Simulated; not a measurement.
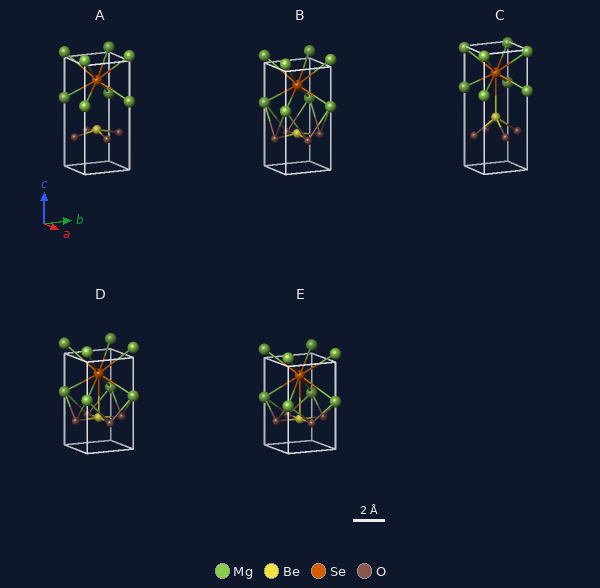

5 geometries from one relaxation of solid Mg2BeSeO2 (a generated structure, set up in Cmm2) (coarse preliminary run), in shuffled order. Style: ball-and-stick. Shown: the cell of the calculation, slightly off an axis.

Level of theory: DFT PBE, scalar-relativistic, plane waves, PAW. Set-up: plane-wave cutoff 420 eV; k-point mesh 6 × 6 × 2; occupations gaussian; smearing width 0.1 eV; no spin polarisation; cell and atoms relaxed; force threshold 0.04 eV/Å; at most 70 steps.

Order the frames from highest to lowest energy.

C, A, B, D, E. They are steps 0, 3, 4, 6, 13, at +1676 meV per atom, +695 meV per atom, +428 meV per atom, +55.9 meV per atom relative to the last. The largest moves relative to the cell, 0.65 Å, are those of Mg atoms. Largest moves by element: Mg 0.65 Å, Be 0.59 Å, O 0.20 Å, Se 0.17 Å. The drawn cell changes as follows: a = b 3.315 → 3.505 Å (+5.7 %), c 8.087 → 5.874 Å (−27.4 %), γ 97.2° → 90.0°; the volume changes by −18.2 %. Near-neighbour distances that change, for instance: Mg–Mg 5.429 → 2.646 Å, Mg–O 3.419 → 2.196 Å, Mg–O 2.948 → 2.196 Å, Mg–Mg 2.658 → 3.228 Å. New bonds form: Mg–O (2.95 → 2.20 Å), Mg–O (3.42 → 2.20 Å). Among the angles between lasting bonds that change: O–Be–O 113.3° → 180.0°, Be–O–Be 113.3° → 180.0°, O–Be–O 67.1° → 90.0°. The space group (tolerance 0.01 Å) goes from Cmm2 (No. 35) to P4/mmm (No. 123). Over 11 accepted moves (13 points after the start) the energy falls by 1676 meV per atom. Largest force component: 5.4 eV/Å at the start, 0.005 eV/Å at the end. Pressure: 0.17 GPa at the start and 0.14 GPa at the end. The SCF was repeated twice at an unchanged geometry on a basis and grid sized afresh for the cell, which shifted the energy by 4.5 meV per atom at most.

Limits of the set-up: the k-point mesh is coarse for a cell with partly filled bands.

Cost: the PBE cell relaxation behind this (6 atoms in its input) took 2.1 min of wall time on one thread of AMD EPYC 7R43 (Zen 3), with a peak memory of 0.4 GiB. The command was `dft run input.yaml --threads 1 --pin off --max-ram 2560MiB --backend cpu --events-out ev --progress --plain --runs-dir out`. The host was shared, and the program was a development build.
